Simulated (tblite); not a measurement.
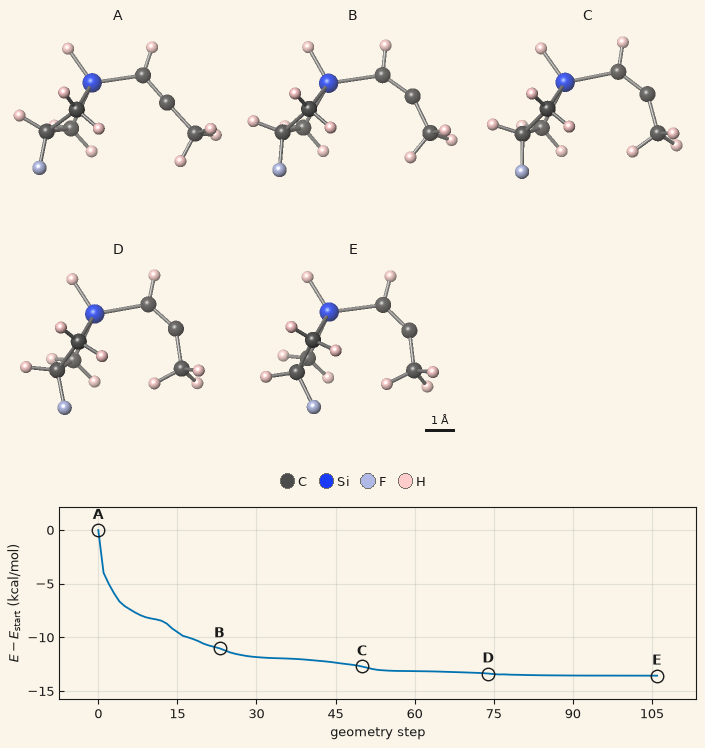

Frames of a relaxation of C$_{6}$H$_{10}$FSi (multiplicity 2), marked on the history of the run. Style: ball-and-stick. Shown at a tilt.

Level of theory: tblite, GFN2-xTB geometry optimisation, gas phase. 

### What happens along the run?

Over 106 geometry steps the energy falls by 13.6 kcal/mol. The F atom moves most after the best rigid fit: 1.39 Å. Largest moves by element: F 1.39 Å, H 1.11 Å, C 0.58 Å, Si 0.18 Å. Among the contacts that change: C–Si 1.809 → 1.914 Å, C–C 1.580 → 1.535 Å, C–Si 1.874 → 1.917 Å, C–F 1.349 → 1.383 Å. Among the angles between lasting bonds that change: C–C–C 178.9° → 141.3°, C–C–C 94.6° → 101.3°, C–C–Si 121.1° → 126.0°. Cost: 0.7 s on 1 thread of Arm Neoverse V2 (shared host). From step 0 to 23: a C atom moves most (0.44 Å), energy −11.0 kcal/mol. From step 23 to 50: an H atom moves most (0.50 Å), energy −1.69 kcal/mol. From step 50 to 74: the F atom moves most (0.44 Å), energy −0.66 kcal/mol. From step 74 to 106: the F atom moves most (0.50 Å), energy −0.20 kcal/mol.

| step | E − E(0), kcal/mol |
| --- | --- |
| 0 | 0.00 |
| 1 | -3.98 |
| 2 | -5.02 |
| 3 | -5.90 |
| 4 | -6.65 |
| 5 | -7.08 |
| 6 | -7.39 |
| 7 | -7.68 |
| 8 | -7.93 |
| 9 | -8.12 |
| 10 | -8.23 |
| 15 | -9.50 |
| 20 | -10.59 |
| 25 | -11.40 |
| 30 | -11.83 |
| 35 | -11.95 |
| 40 | -12.10 |
| 45 | -12.35 |
| 50 | -12.71 |
| 55 | -13.09 |
| 61 | -13.15 |
| 66 | -13.20 |
| 71 | -13.29 |
| 76 | -13.45 |
| 81 | -13.50 |
| 86 | -13.53 |
| 91 | -13.55 |
| 96 | -13.55 |
| 101 | -13.56 |
| 106 | -13.56 |
